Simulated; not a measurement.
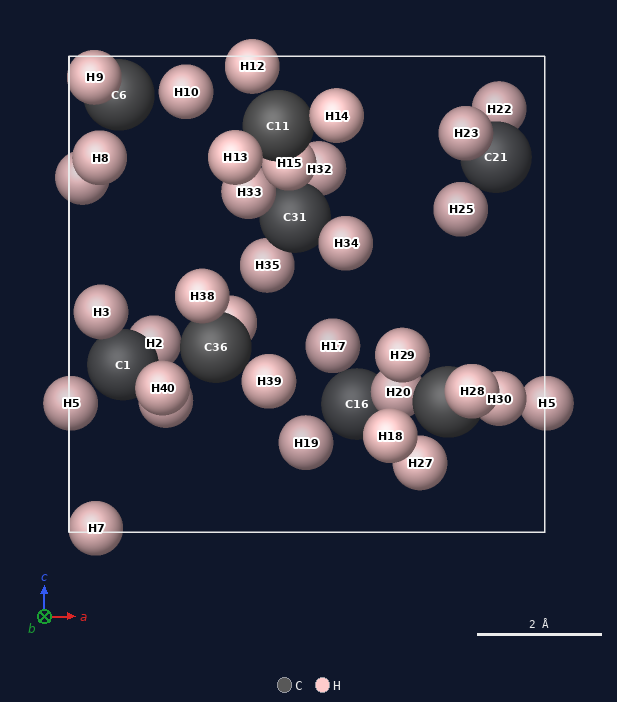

*The starting structure (spheres-only view of the cell of the calculation, along the b axis; bonded neighbours outside the cell are drawn too; atoms are numbered from 1 in the order of the input).*

# Molecular dynamics of CH4 (part 1 of 4)

System: CH4 (disordered cell, 40 atoms in the cell).
Method: DFT r2SCAN-D3(BJ), scalar-relativistic, plane waves, PAW, no spin polarisation.

It belongs to a series of runs on one base structure; here: dynamics from the start. Figures and captions count atoms from 1; the log counts them from 0 in places.

## Input
```yaml
crystal:
  lattice:
    - [7.683475, 0.0, 0.0]
    - [0.0, 7.683475, 0.0]
    - [0.0, 0.0, 7.683475]
  atoms:
    - { symbol: C, position: [0.11332172, 0.75925395, 0.35219175] }
    - { symbol: H, position: [0.17868164, 0.8760444, 0.39808431] }
    - { symbol: H, position: [0.06723089, 0.68441733, 0.46292872] }
    - { symbol: H, position: [0.20353031, 0.68073672, 0.27680432] }
    - { symbol: H, position: [0.00341455, 0.79619814, 0.2709833] }
    - { symbol: C, position: [0.1048602, 0.40959337, 0.91913561] }
    - { symbol: H, position: [0.05622435, 0.50830368, 1.00809525] }
    - { symbol: H, position: [0.06441334, 0.44090044, 0.78701314] }
    - { symbol: H, position: [0.05319582, 0.28309146, 0.95596722] }
    - { symbol: H, position: [0.24601291, 0.40581864, 0.92568369] }
    - { symbol: C, position: [0.44002657, 0.09550695, 0.85437078] }
    - { symbol: H, position: [0.38512186, 0.13311978, 0.97891794] }
    - { symbol: H, position: [0.34964968, 0.00948828, 0.78767454] }
    - { symbol: H, position: [0.56253986, 0.02831227, 0.87564957] }
    - { symbol: H, position: [0.46243881, 0.21067743, 0.77527572] }
    - { symbol: C, position: [0.60525918, -0.08012511, 0.2693128] }
    - { symbol: H, position: [0.55463532, -0.03050174, 0.3917511] }
    - { symbol: H, position: [0.67531713, 0.02297855, 0.20271778] }
    - { symbol: H, position: [0.49808759, -0.12342074, 0.18807806] }
    - { symbol: H, position: [0.6919018, -0.18902045, 0.29499741] }
    - { symbol: C, position: [0.8975025, 0.8548986, 0.78821214] }
    - { symbol: H, position: [0.9040688, 0.95293431, 0.89019555] }
    - { symbol: H, position: [0.83419729, 0.73874443, 0.83838925] }
    - { symbol: H, position: [1.02832348, 0.82239342, 0.74555804] }
    - { symbol: H, position: [0.82338823, 0.90546261, 0.67858183] }
    - { symbol: C, position: [0.79735267, 0.39588071, 0.27376992] }
    - { symbol: H, position: [0.73772255, 0.40257065, 0.14553119] }
    - { symbol: H, position: [0.84698218, 0.2652729, 0.29629387] }
    - { symbol: H, position: [0.70074678, 0.42740595, 0.37217996] }
    - { symbol: H, position: [0.90408419, 0.48791835, 0.28085919] }
    - { symbol: C, position: [0.47525741, 0.65348846, 0.66233052] }
    - { symbol: H, position: [0.52512946, 0.73755002, 0.76430963] }
    - { symbol: H, position: [0.37759099, 0.56617477, 0.71577591] }
    - { symbol: H, position: [0.58162333, 0.5780694, 0.60722268] }
    - { symbol: H, position: [0.41663502, 0.73270815, 0.56077853] }
    - { symbol: C, position: [0.30866617, 0.29238565, 0.38889387] }
    - { symbol: H, position: [0.33797967, 0.42073396, 0.43994186] }
    - { symbol: H, position: [0.28007363, 0.20485967, 0.49633348] }
    - { symbol: H, position: [0.42022211, 0.24385525, 0.31706139] }
    - { symbol: H, position: [0.19667301, 0.30043868, 0.30285048] }
basis:
  ecutwfc: 500.0
kpoints:
  mp_grid: { grid: [1, 1, 1] }
hamiltonian:
  xc: r2scan
  dispersion: d3bj
scf:
  occupations: { method: fermi_dirac, width: 0.05 }
  lower_state_search: "off"
md:
  timestep: 0.5
  n_steps: 20
  ensemble: nvt_langevin
  temperature: 400.0
  initial_velocities: maxwell_boltzmann
  seed: 298155
  friction: 0.02
```

Run on 1 thread of Arm Neoverse V1, 24 GiB of memory available, shared host.

Launch command:
```bash
dft run input.yaml --threads 1 --pin off --max-ram 3072MiB --backend cpu --events-out ev --progress --plain --runs-dir out
```

## Log
```
Warning: md: disabling space-group detection — thermal motion breaks the input geometry's symmetry, so no spatial operation reduces the k-mesh or symmetrises the density; time reversal is kept, so that k and −k are solved as one point where they differ and the mesh holds both, and exact exchange and, on two spinor components, a DFT+U term hold to it where the run has them: on two components no moment then forms, and a state that bears one, which a typed moment (crystal.atoms[].spin; refused beside efield: under a hybrid functional) reaches, can lie lower, under hf by electronvolts; crystal.symmetry.detect: false (a key that needs symmetry detection or time reversal refuses this as the deck is read) with time_reversal: false beside it drops time reversal too
Warning: the engine holds no damping parameters fitted to this dispersion correction and functional, so the run takes those fitted to r2scan beside the three-body term, which d3bj leaves out (hamiltonian.dispersion, under Limitations)
Engine: dft, aarch64-unknown-linux-gnu
Pseudopotentials: kind: paw
Pseudopotential: C, paw, valence charge 4, recommended cutoff 500 eV (meta_gga), C.paw
Pseudopotential: H, paw, valence charge 1, recommended cutoff 500 eV (meta_gga), H.paw
Functional definition: r2SCAN
  parameter k0 = 0.174
  parameter k1 = 0.065
  parameter a1 = 4.9479
  exchange = r2scan_x(k0 = k0, k1 = k1, a1 = a1)
  correlation = r2scan_c
Crystal: 40 atoms, lattice volume = 453.600 Å³
Basis set: ecut = 500 eV, 11513 PW (Γ), exchange–correlation on 240×240×240 points (64 copies of the dense FFT grid, shifted against one another)
Bands: 72, of which v1, the nominal top of the filled ones, is band 32 counted from 1 (31 counted from 0)
Symmetry: 1 space group operations
k-points: 1
Non-local potential: C, projectors of the file, l = 0: 2, l = 1: 2, l = 2: 1
Non-local potential: H, projectors of the file, l = 0: 2, l = 1: 1
PAW form: soft (Blöchl's): semilocal exchange-correlation on the pseudo side does not see the compensation charge
PAW frozen core: C, regenerated for the run's functional (the file was generated under x = pbe(κ = 0.804, μ = 0.2195149727645171), c = pbe(β = 0.06672455060314922))
PAW one-centre angular grid: C, 302 points (default); XC on 239 of its mesh's 2573 points in the sphere
PAW one-centre angular grid: H, 302 points (default); XC on 160 Gauss nodes
Initial density: superposition of atomic densities (neutral atoms: chi_scale 0, normalization atom), corrected by the library's trained network
Initial wavefunctions: pseudopotential atomic-orbital guess
Functional: x = r2scan, c = r2scan; τ floored in thin density (d = 2e-4 eV/Å³)
SCF iter   1: F=-2534.165223 eV  HF=-2535.108766 eV  |F-HF|=9.44e-1  |Δ(HF+E_count)|=         —  Δρ=3.46e-3  dr2=4.30e-2  dr2_τ=2.11e0  ethr=1.77e-3  ⟨swp⟩=6.0  Hψ=363  notcnv=0  defer=24
preconditioner: auto → Resta (q_TF=auto, 1.969 Å⁻¹)  ε∞=1.8  [insulator: Δε(μ)=7.877 eV  Ē_g=15.565 eV  σ=0.050 eV  W_gap=1.00  n_scr=56 (ndim 8)  ℏωp=13.9 eV  f_vac=0.226  D(μ)=0.00/eV (n_scr^D=0)  ε∞_Penn≈1.8]
SCF iter   2: F=-2534.192060 eV  HF=-2534.190960 eV  |F-HF|=1.10e-3  |Δ(HF+E_count)|=   9.18e-1  Δρ=2.41e-3  dr2=1.78e-2  dr2_τ=3.94e-4  ethr=6.73e-5  ⟨swp⟩=3.0  Hψ=137  notcnv=0  defer=31
SCF iter   3: F=-2534.189171 eV  HF=-2534.197892 eV  |F-HF|=8.72e-3  |Δ(HF+E_count)|=   6.93e-3  Δρ=1.80e-3  dr2=1.37e-2  dr2_τ=1.47e-3  ethr=2.78e-5  ⟨swp⟩=3.0  Hψ=94  notcnv=0
automatic band count: iteration 3 solves 41 bands in place of 72: the levels show a gap, and the empty bands left out lie too high to hold charge; the band table lists the bands solved (type scf.n_extra_bands for more)
SCF iter   4: F=-2534.193730 eV  HF=-2534.194379 eV  |F-HF|=6.49e-4  |Δ(HF+E_count)|=   3.51e-3  Δρ=6.62e-4  dr2=1.95e-3  dr2_τ=8.38e-5  ethr=2.14e-5  ⟨swp⟩=2.0  Hψ=73  notcnv=0
SCF iter   5: F=-2534.194139 eV  HF=-2534.195009 eV  |F-HF|=8.70e-4  |Δ(HF+E_count)|=   6.30e-4  Δρ=5.44e-4  dr2=1.35e-3  dr2_τ=8.48e-5  ethr=3.04e-6  ⟨swp⟩=3.0  Hψ=110  notcnv=0
SCF iter   6: F=-2534.194581 eV  HF=-2534.194744 eV  |F-HF|=1.63e-4  |Δ(HF+E_count)|=   2.65e-4  Δρ=2.46e-4  dr2=2.65e-4  dr2_τ=2.41e-6  ethr=2.11e-6  ⟨swp⟩=2.0  Hψ=76  notcnv=0
SCF iter   7: F=-2534.194679 eV  HF=-2534.194687 eV  |F-HF|=8.09e-6  |Δ(HF+E_count)|=   5.68e-5  Δρ=6.33e-5  dr2=1.47e-5  dr2_τ=1.71e-7  ethr=4.14e-7  ⟨swp⟩=2.0  Hψ=69  notcnv=0
SCF iter   8: F=-2534.194650 eV  HF=-2534.194651 eV  |F-HF|=5.57e-7  |Δ(HF+E_count)|=   3.61e-5  Δρ=2.23e-5  dr2=1.39e-6  dr2_τ=4.40e-8  ethr=2.30e-8  ⟨swp⟩=2.0  Hψ=73  notcnv=0
SCF iter   9: F=-2534.194651 eV  HF=-2534.194651 eV  |F-HF|=6.32e-8  |Δ(HF+E_count)|=   1.35e-7  Δρ=4.83e-6  dr2=1.22e-7  dr2_τ=4.19e-9  ethr=2.18e-9  ⟨swp⟩=3.0  Hψ=73  notcnv=0
SCF iter  10: F=-2534.194651 eV  HF=-2534.194651 eV  |F-HF|=4.07e-10  |Δ(HF+E_count)|=   1.15e-8  Δρ=6.08e-7  dr2=1.71e-9  dr2_τ=1.41e-10  ethr=6.25e-11  ⟨swp⟩=5.0  Hψ=160  notcnv=0
SCF 1 converged in 10 iterations: F = -2534.194651 eV  dr2 = 1.71e-9
  greatest PAW one-centre occupation: 0.673 electrons in one spin orbital (limit 2), on the C atom at site 30 (counted from 0), in its partial waves of l = 0
md step     0: t =     0.00 fs  T =   390.0 K  F+E_penalty+E_count = -2534.19465088 eV  E_kin = 2.016456 eV  (10 SCF iters)
Initial density: handed on by an earlier stage of this run
Initial wavefunctions: those handed on with the density
iter 1 solved again at ethr=4.16e-5 eV; its pass at ethr=3.10e-3 eV (dr2=2.66e-2 eV) is discarded
SCF iter   1: F=-2534.116506 eV  HF=-2534.129231 eV  |F-HF|=1.27e-2  |Δ(HF+E_count)|=         —  Δρ=3.45e-3  dr2=2.89e-2  dr2_τ=5.31e-3  ethr=4.16e-5  ⟨swp⟩=2.0  Hψ=219  notcnv=0
automatic band count: iteration 1 solves 37 bands in place of 72: the levels show a gap, and the empty bands left out lie too high to hold charge; the band table lists the bands solved (type scf.n_extra_bands for more)
preconditioner: auto → Resta (q_TF=auto, 1.969 Å⁻¹)  ε∞=2.2  [insulator: Δε(μ)=8.072 eV  Ē_g=12.612 eV  σ=0.050 eV  W_gap=1.00  n_scr=56 (ndim 8)  ℏωp=13.9 eV  f_vac=0.245  D(μ)=0.00/eV (n_scr^D=0)  ε∞_Penn≈2.2]
SCF iter   2: F=-2534.122786 eV  HF=-2534.122673 eV  |F-HF|=1.12e-4  |Δ(HF+E_count)|=   6.56e-3  Δρ=1.60e-3  dr2=4.67e-3  dr2_τ=4.51e-4  ethr=4.16e-5  ⟨swp⟩=3.0  Hψ=75  notcnv=0
SCF iter   3: F=-2534.123285 eV  HF=-2534.123231 eV  |F-HF|=5.34e-5  |Δ(HF+E_count)|=   5.58e-4  Δρ=3.13e-4  dr2=2.10e-4  dr2_τ=5.27e-5  ethr=7.30e-6  ⟨swp⟩=3.0  Hψ=75  notcnv=0
SCF iter   4: F=-2534.123300 eV  HF=-2534.123290 eV  |F-HF|=9.45e-6  |Δ(HF+E_count)|=   5.90e-5  Δρ=4.82e-5  dr2=1.17e-5  dr2_τ=5.88e-7  ethr=3.28e-7  ⟨swp⟩=2.0  Hψ=61  notcnv=0
SCF iter   5: F=-2534.123252 eV  HF=-2534.123251 eV  |F-HF|=1.22e-6  |Δ(HF+E_count)|=   3.92e-5  Δρ=1.18e-5  dr2=8.42e-7  dr2_τ=2.84e-8  ethr=1.83e-8  ⟨swp⟩=2.0  Hψ=69  notcnv=0
SCF iter   6: F=-2534.123252 eV  HF=-2534.123252 eV  |F-HF|=1.66e-8  |Δ(HF+E_count)|=   1.34e-6  Δρ=4.74e-6  dr2=1.21e-7  dr2_τ=1.23e-8  ethr=1.32e-9  ⟨swp⟩=2.0  Hψ=69  notcnv=0
SCF iter   7: F=-2534.123252 eV  HF=-2534.123252 eV  |F-HF|=4.89e-9  |Δ(HF+E_count)|=   5.35e-8  Δρ=1.66e-6  dr2=1.26e-8  dr2_τ=1.11e-9  ethr=6.25e-11  ⟨swp⟩=5.0  Hψ=159  notcnv=0
SCF 2 converged in 7 iterations: F = -2534.123252 eV  dr2 = 1.26e-8
  greatest PAW one-centre occupation: 0.674 electrons in one spin orbital (limit 2), on the C atom at site 0 (counted from 0), in its partial waves of l = 0
md step     1: t =     0.50 fs  T =   378.4 K  F+E_penalty+E_count = -2534.12325241 eV  E_kin = 1.956265 eV  (7 SCF iters)
[... from here on the SCF iterations and repeated set-up lines of each step are left out, up to the last step ...]
md step     2: t =     1.00 fs  T =   368.3 K  F+E_penalty+E_count = -2533.92580138 eV  E_kin = 1.904001 eV  (7 SCF iters)
md step     3: t =     1.50 fs  T =   313.5 K  F+E_penalty+E_count = -2533.65285909 eV  E_kin = 1.620746 eV  (7 SCF iters)
md step     4: t =     2.00 fs  T =   263.0 K  F+E_penalty+E_count = -2533.37927467 eV  E_kin = 1.360013 eV  (7 SCF iters)
md step     5: t =     2.50 fs  T =   230.9 K  F+E_penalty+E_count = -2533.16611492 eV  E_kin = 1.193736 eV  (5 SCF iters)
md step     6: t =     3.00 fs  T =   219.5 K  F+E_penalty+E_count = -2533.05458857 eV  E_kin = 1.134777 eV  (5 SCF iters)
md step     7: t =     3.50 fs  T =   232.2 K  F+E_penalty+E_count = -2533.04949044 eV  E_kin = 1.200388 eV  (5 SCF iters)
md step     8: t =     4.00 fs  T =   253.9 K  F+E_penalty+E_count = -2533.11610867 eV  E_kin = 1.312574 eV  (5 SCF iters)
md step     9: t =     4.50 fs  T =   261.6 K  F+E_penalty+E_count = -2533.21013068 eV  E_kin = 1.352462 eV  (5 SCF iters)
md step    10: t =     5.00 fs  T =   290.6 K  F+E_penalty+E_count = -2533.28847548 eV  E_kin = 1.502267 eV  (7 SCF iters)
md step    11: t =     5.50 fs  T =   297.2 K  F+E_penalty+E_count = -2533.31148567 eV  E_kin = 1.536653 eV  (5 SCF iters)
md step    12: t =     6.00 fs  T =   293.7 K  F+E_penalty+E_count = -2533.26058767 eV  E_kin = 1.518516 eV  (5 SCF iters)
md step    13: t =     6.50 fs  T =   302.6 K  F+E_penalty+E_count = -2533.13752698 eV  E_kin = 1.564761 eV  (5 SCF iters)
md step    14: t =     7.00 fs  T =   288.7 K  F+E_penalty+E_count = -2532.97320072 eV  E_kin = 1.492677 eV  (5 SCF iters)
md step    15: t =     7.50 fs  T =   270.5 K  F+E_penalty+E_count = -2532.83426851 eV  E_kin = 1.398795 eV  (5 SCF iters)
md step    16: t =     8.00 fs  T =   264.6 K  F+E_penalty+E_count = -2532.79250930 eV  E_kin = 1.368317 eV  (5 SCF iters)
md step    17: t =     8.50 fs  T =   277.2 K  F+E_penalty+E_count = -2532.89318613 eV  E_kin = 1.433444 eV  (5 SCF iters)
md step    18: t =     9.00 fs  T =   330.3 K  F+E_penalty+E_count = -2533.11469010 eV  E_kin = 1.707960 eV  (5 SCF iters)
md step    19: t =     9.50 fs  T =   386.8 K  F+E_penalty+E_count = -2533.38520737 eV  E_kin = 1.999925 eV  (5 SCF iters)
automatic band count: iteration 1 solves 37 bands in place of 72: the levels show a gap, and the empty bands left out lie too high to hold charge; the band table lists the bands solved (type scf.n_extra_bands for more)
preconditioner: auto → Resta (q_TF=auto, 1.969 Å⁻¹)  ε∞=2.2  [insulator: Δε(μ)=8.063 eV  Ē_g=12.713 eV  σ=0.050 eV  W_gap=1.00  n_scr=56 (ndim 8)  ℏωp=13.9 eV  f_vac=0.248  D(μ)=0.00/eV (n_scr^D=0)  ε∞_Penn≈2.2]
  greatest PAW one-centre occupation: 0.682 electrons in one spin orbital (limit 2), on the C atom at site 15 (counted from 0), in its partial waves of l = 0
md step    20: t =    10.00 fs  T =   432.5 K  F+E_penalty+E_count = -2533.61357238 eV  E_kin = 2.236063 eV  (7 SCF iters)
```

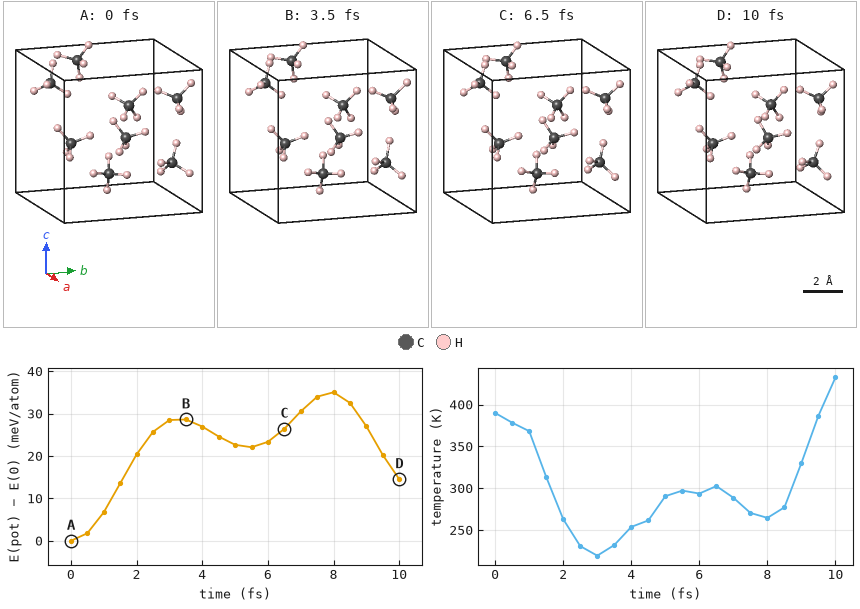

*Frames of the molecular dynamics (ball-and-stick, simulation cell, seen slightly off an axis) above the curves, on which the letters mark them.*

The trajectory kept here has 21 frames over 10 fs. The temperature starts at 390 K, ranges from 219 to 432 K and averages 312 K over the second half. The potential energy ends 14.5 meV/atom above its first value. With the common drift removed, the root-mean-square displacement is 0.15 Å, and H4 has moved furthest (0.31 Å).

```
preconditioner: auto → Resta (q_TF=auto, 1.969 Å⁻¹)  ε∞=1.8  [insulator: Δε(μ)=8.069 eV  Ē_g=15.830 eV  σ=0.050 eV  W_gap=1.00  n_scr=56 (ndim 8)  ℏωp=13.9 eV  f_vac=0.248  D(μ)=0.00/eV (n_scr^D=0)  ε∞_Penn≈1.8]
Free energy (F): -2533.613572 eV
Harris-Foulkes:  -2533.613572 eV  (|F-HF|=2.20e-9)
Internal energy: -2533.613572 eV  (E = F + TS)
E sigma→0 (E₀):  -2533.613572 eV
Fermi energy:    -2.290717 eV
--- Per-component energies (eV) ---
  E_band       = -586.596437
  E_kinetic    = 1185.636822
[...]
  E_local      = -3042.806945  (includes V_loc(G=0)·N_el)
  E_nonlocal   = 271.605406
  E_hartree    = 984.303670
  E_xc         = -673.387475
  E_vxc        = -944.959119  (∫ρ·V_xc dr)
  E_paw        = -828.049129  (= ΣΔE_a)
  E_vpaw       = -81.493385  (= ΣTr[D̂ρ^β])
  E_aug_tail   = -0.015950  (compensation charges beyond the density's cutoff)
  E_vtau       = 56.829227  (kinetic-family band-sum trace: ∫τ·v_τ [+ j·A + Jᵃ·Aᵃ] dr)
  E_ewald      = -430.119982
  E_disp       = -0.581799  (pairwise vdW)
  E_core_change = -0.198190  (= ΣΔE_core)
  E_smearing   = -0.000000  (= −TS)
  E_closure    = 0.000000  (closes the sum)
  Σ components = -2533.613572   (vs F -2533.613572, Δ=0.00e0)
--- Forces (eV/Å), atoms counted from 1 ---
  atom   1  C     -0.71280663    -0.10323012     0.91239304
  atom   2  H     -0.06167049    -0.35397693    -0.50986334
  atom   3  H      0.04804817     0.05690497     0.09900738
  atom   4  H      0.66619472     0.05376099    -0.32569332
  atom   5  H      0.09162228     0.39494019    -0.25343196
  atom   6  C      0.60622103    -0.37316346     0.52401827
  atom   7  H      0.07356173    -0.36700953    -0.18493366
  atom   8  H     -0.70614906     0.36714786    -0.95271379
  atom   9  H     -0.29001307     0.20135404     0.22048293
  atom  10  H      0.23799401     0.14234926     0.42533081
  atom  11  C     -0.19268770    -0.57684681    -1.13110657
  atom  12  H     -0.34011613    -0.20944662     0.40415209
  atom  13  H     -0.09381369     0.43697643     0.65850631
  atom  14  H      0.32870878     0.14049181     0.20853317
  atom  15  H      0.35463874     0.20343275    -0.11825075
  atom  16  C     -0.62064389    -1.05930401    -0.17973063
  atom  17  H     -0.04376576     0.79588103     0.73102774
  atom  18  H      0.57328322     0.94474190    -0.45341652
  atom  19  H     -0.48810579    -0.15248291    -0.26640662
  atom  20  H      0.59533492    -0.54829150     0.18541302
  atom  21  C      0.39852206    -1.62968936    -1.47451803
  atom  22  H     -0.08278416     1.47286918     1.34266429
  atom  23  H     -0.14288354     0.47772083    -0.34603388
  atom  24  H     -0.19726887     0.00161127     0.05372235
  atom  25  H      0.01811074    -0.24318457     0.48892476
  atom  26  C      0.47514408    -0.14578614     1.59564243
  atom  27  H     -0.01876324     0.13499494    -0.52641908
  atom  28  H      0.12485987    -0.23301017    -0.43552487
  atom  29  H     -0.22228647     0.32914402    -0.18164608
  atom  30  H     -0.44913488    -0.11279875    -0.46102657
  atom  31  C      0.37418136     0.11090560    -0.24987400
  atom  32  H      0.49784486     0.37295921    -0.04012616
  atom  33  H     -0.59374754    -0.67831427    -0.15029342
  atom  34  H      0.16391408    -0.24191994     0.42380897
  atom  35  H     -0.37636871     0.43738183    -0.02219218
  atom  36  C      0.31982736    -2.03379200     0.92743617
  atom  37  H      0.12175324     0.96238907     0.20378197
  atom  38  H     -0.11105315     0.51234866    -0.17741945
  atom  39  H      0.06906302     0.23725503    -0.48323972
  atom  40  H     -0.39469820     0.27467163    -0.48100428
  max |Σ_I F_I| component: 6.73e-5 eV/Å
--- MD trajectory: 20 steps, t = 0.0 → 10.0 fs ---
  final state: T = 432.5 K   F+E_penalty+E_count = -2533.61357238 eV   E_kin = 2.236063 eV
```

Cost: the r2SCAN-D3(BJ) dynamics run behind this (40 atoms in its input) needed 12 min on one thread of Arm Neoverse V1. The machine was shared with other jobs. The program was a development build.
